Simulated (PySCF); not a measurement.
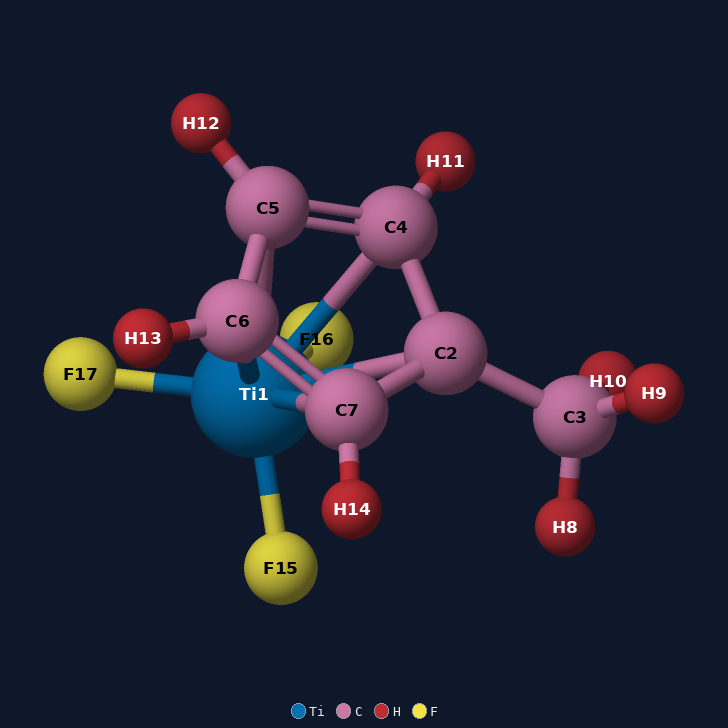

The species is neutral and a spin singlet. The computed structure is the end point of a PBE0-D3(BJ)/def2-SVP optimisation. No frequency run is at hand to confirm it as a minimum. Properties computed with PBE/pcJ-1 (pcSseg-1 on Ti) indirect spin-spin coupling, non-relativistic, gas phase (PySCF 2.14.0). Isotopes: 13C, 19F, 1H.

Give the spin–spin coupling constants of these pairs, with the number of bonds between them: C2/F15, C4/F17, C4/F16, C5/F15, F16/F17, H11/F16, H12/F17, H14/F15.

```csv
pair,bonds apart,J (Hz)
"C2, F15",2,1.0
"C4, F17",2,0.6
"C4, F16",2,3.9
"C5, F15",2,1.7
"F16, F17",2,149.4
"H11, F16",3,6.7
"H12, F17",3,1.7
"H14, F15",3,5.8
```

Density functionals are unreliable for couplings to fluorine, so those rows may be far off.

Timing: the PBE/pcJ-1 Ti:pcSseg-1 indirect spin-spin coupling run behind this (17 atoms in its input) took 57 s (wall time) on 2 threads of AMD EPYC 7R43, with a peak memory of 2.4 GiB. The host was shared with other jobs, which can slow a run.
